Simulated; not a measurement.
# The potential across honeycomb ZnO under 2H-ZrCl₂

Honeycomb ZnO under 2H-ZrCl₂ between vacuum on both sides (PBE-D3(BJ), 18 × 18 k-points in the plane). The curve is the electrostatic potential energy of an electron, averaged over planes parallel to the surface; zero is the valence edge.

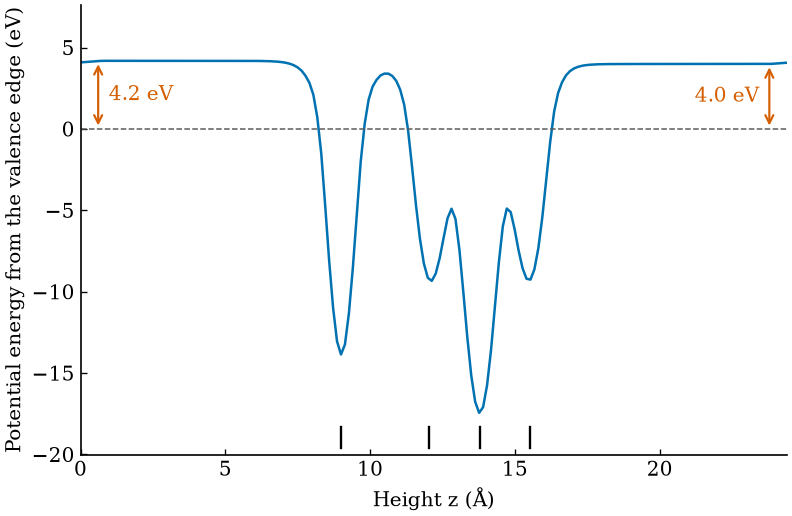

Away from the layers the potential is flat, and its height above the valence edge is the ionisation energy: 4.0 eV on the upper face and 4.2 eV on the lower one. The difference of 0.2 eV is the step that the slab's dipole makes between its two sides. The ticks at the foot mark the four atomic layers, 6.5 Å from the first to the last. Near the atoms the curve depends on how their cores are smoothed; only its flat parts count here. PBE puts the valence edge too high as a rule, so measured ionisation energies tend to be larger. Both sheets share one cell in the plane, so at least one of them is strained.

Unless a measurement is named, the values are calculated.

Run time: 64 s on 2 threads of Intel Xeon at 2.50GHz (Skylake/Cascade Lake), shared host (SCF, bands and DOS, PBE-D3(BJ), ZrZnCl2O, 5 atoms, k-mesh 18×18×1, cutoff 420 eV).
